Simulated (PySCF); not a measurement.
# NMR shielding calculation, with input and output: C6H13N

System: C6H13N (2-isopropyliminopropane), SMILES CC(C)=NC(C)C.
Method: GIAO BP86/pcSseg-1 NMR shielding, non-relativistic, gas phase (PySCF 2.14.0).

The geometry comes from this level: GFN2-xTB. Figures and captions count atoms from 1; the log counts them from 0 in places.

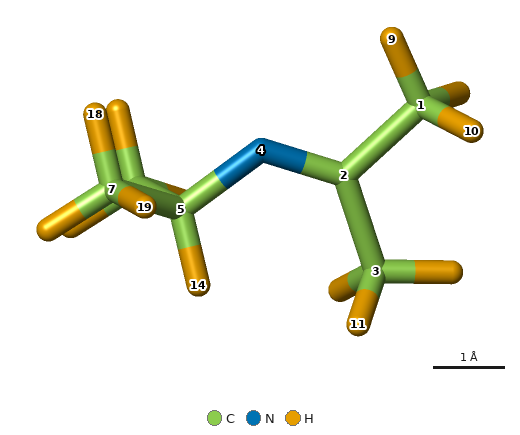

*The structure as given in the input (stick view, seen at a tilt; atoms are numbered from 1 in the order of the input).*

**The input**
```
{"job": {"kind": "nmr", "xc": "BP86", "basis": "pcSseg-1", "pop": true}, "charge": 0, "multiplicity": 1}
C      2.272621     1.124025     0.594943
C      1.215172     0.198539     0.075434
C      1.722346    -0.995930    -0.701029
N      0.015948     0.482313     0.325127
C     -1.102866    -0.300526    -0.130516
C     -1.674587     0.366791    -1.384424
C     -2.145117    -0.318033     0.987396
H      2.852841     1.525484    -0.234812
H      1.814402     1.941366     1.143183
H      2.951420     0.581603     1.251528
H      1.444991    -1.917935    -0.190522
H      1.280498    -1.019057    -1.695960
H      2.803760    -0.961142    -0.795271
H     -0.825467    -1.339296    -0.376606
H     -2.561778    -0.163150    -1.722046
H     -0.939301     0.367498    -2.186571
H     -1.938731     1.396649    -1.158621
H     -2.415508     0.700908     1.249860
H     -1.740754    -0.806188     1.870922
H     -3.035040    -0.853240     0.665250
```

The first line tells a small driver script what to run in PySCF; the rest is the geometry in Å.

Machine: 1 CPU thread, shared host.

Launch command:
```bash
OMP_NUM_THREADS=1 python <driver script> task.json out
```

**Log**
```
coarse grid: 15640 points
cycle   1  E = -290.9751959486  dE =  4.336e-01  |g| = 7.102e-01  |ddm| = 3.826e+00
cycle   2  E = -290.7412609624  dE =  2.339e-01  |g| = 1.187e+00  |ddm| = 2.145e+00
cycle   3  E = -291.0819951788  dE = -3.407e-01  |g| = 3.512e-01  |ddm| = 1.626e+00
cycle   4  E = -291.1100475576  dE = -2.805e-02  |g| = 3.954e-02  |ddm| = 3.073e-01
cycle   5  E = -291.1103801403  dE = -3.326e-04  |g| = 1.057e-02  |ddm| = 4.950e-02
cycle   6  E = -291.1103988029  dE = -1.866e-05  |g| = 5.243e-03  |ddm| = 1.564e-02
cycle   7  E = -291.1104052562  dE = -6.453e-06  |g| = 7.945e-04  |ddm| = 4.826e-03
final grid: 148080 points
cycle   8  E = -291.1683378568  dE = -8.897e-05  |g| = 7.100e-03  |ddm| = 4.652e-02
cycle   9  E = -291.1683192250  dE =  1.863e-05  |g| = 1.098e-02  |ddm| = 1.784e-02
cycle  10  E = -291.1683492036  dE = -2.998e-05  |g| = 2.603e-03  |ddm| = 1.220e-02
cycle  11  E = -291.1683507823  dE = -1.579e-06  |g| = 3.505e-04  |ddm| = 2.450e-03
cycle  12  E = -291.1683508151  dE = -3.280e-08  |g| = 6.355e-05  |ddm| = 3.786e-04
cycle  13  E = -291.1683508101  dE =  4.953e-09  |g| = 3.040e-05  |ddm| = 1.046e-04
cycle  14  E = -291.1683508104  dE = -2.171e-10  |g| = 4.963e-06  |ddm| = 2.761e-05
```

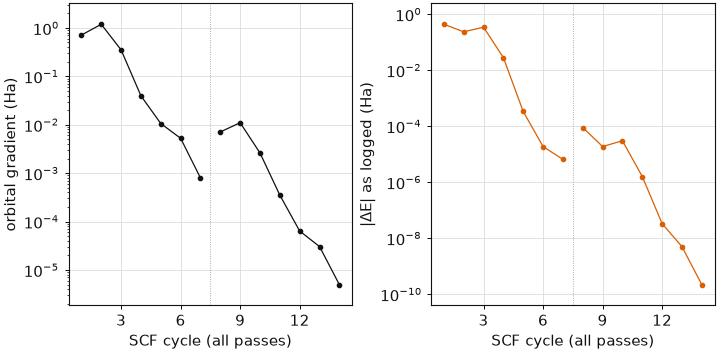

*Convergence of the self-consistent field: orbital gradient and size of the energy change against the SCF cycle. The dotted line marks the change from a coarse to the final integration grid.*

The first 7 cycles use a coarse grid, the final grid takes over at cycle 8, and the field converges after 14 cycles in all.

```
converged SCF energy = -291.1683508104

GIAO shielding tensors (ppm)
atom      isotropic    diamagn.    paramagn.     s11        s22        s33       span
  0 C      146.677     250.878    -104.201    118.283    138.176    183.573     65.290
  1 C       18.835     257.027    -238.192    -71.135      7.414    120.227    191.362
  2 C      165.588     253.453     -87.865    151.719    162.665    182.380     30.661
  3 N     -115.069     334.750    -449.820   -388.117   -143.117    186.026    574.144
  4 C      125.380     247.707    -122.327    108.259    122.747    145.134     36.875
  5 C      157.390     248.715     -91.326    136.810    153.330    182.030     45.221
  6 C      154.258     247.565     -93.308    137.716    144.888    180.169     42.453
  7 H       29.608      29.960      -0.352     26.934     28.418     33.474      6.541
  8 H       29.770      31.028      -1.258     26.348     28.790     34.171      7.823
  9 H       29.593      29.866      -0.273     26.790     28.445     33.543      6.753
 10 H       29.628      32.026      -2.399     25.300     29.045     34.537      9.238
 11 H       29.875      32.394      -2.519     25.278     30.025     34.322      9.044
 12 H       30.009      30.531      -0.521     26.130     30.091     33.807      7.676
 13 H       28.072      35.030      -6.958     25.234     28.088     30.894      5.659
 14 H       30.663      30.473       0.190     26.852     28.484     36.652      9.800
 15 H       30.829      32.247      -1.418     26.134     30.018     36.335     10.201
 16 H       30.442      31.473      -1.031     27.993     28.559     34.773      6.781
 17 H       30.218      31.138      -0.920     27.585     28.504     34.564      6.979
 18 H       30.495      31.271      -0.777     26.577     28.507     36.400      9.822
 19 H       30.666      30.144       0.522     26.943     28.581     36.473      9.530
```

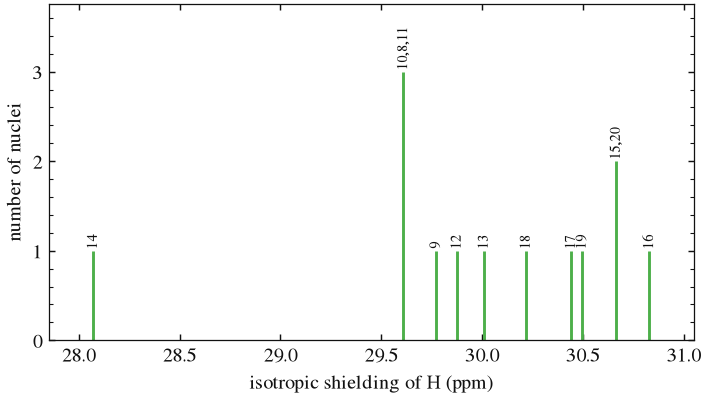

*Isotropic shieldings of the hydrogen nuclei in this fixed geometry, labelled by atom number; shielding grows to the right, so chemical shift grows to the left.*

The least shielded is H14 (28.1 ppm), the most shielded H16 (30.8 ppm).

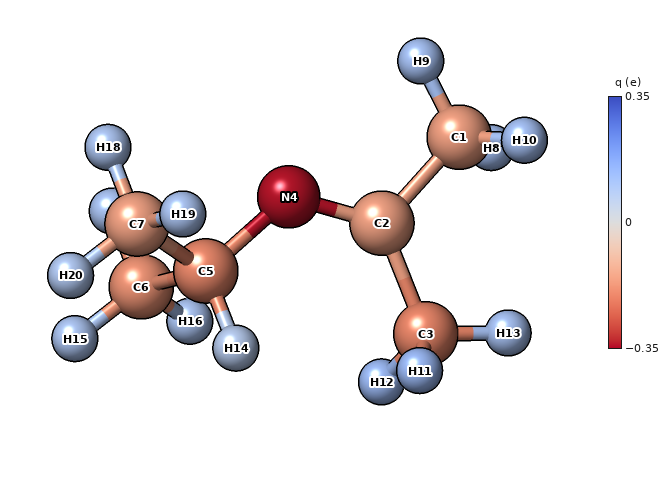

*Mulliken charges, as the colour of each atom (ball-and-stick view, seen at a tilt; atoms are numbered from 1 in the order of the input).*

By element: C −0.20 to −0.15, N −0.34 and H +0.08 to +0.13 e.

**Summary**

```tsv
quantity	value
outcome	converged
total energy	−291.168351 hartree
HOMO	−5.34 eV
LUMO	−0.78 eV
dipole moment	1.77 D
isotropic shielding, C	18.8 to 165.6 ppm
isotropic shielding, N	−115.1 ppm
isotropic shielding, H	28.1 to 30.8 ppm
wall time	43 s
peak memory	0.74 GiB
```

**Notes**

Settings noted for this run: BP86/pcSseg-1.

Hardware: one thread of Arm Neoverse V1. The machine was shared with other jobs.
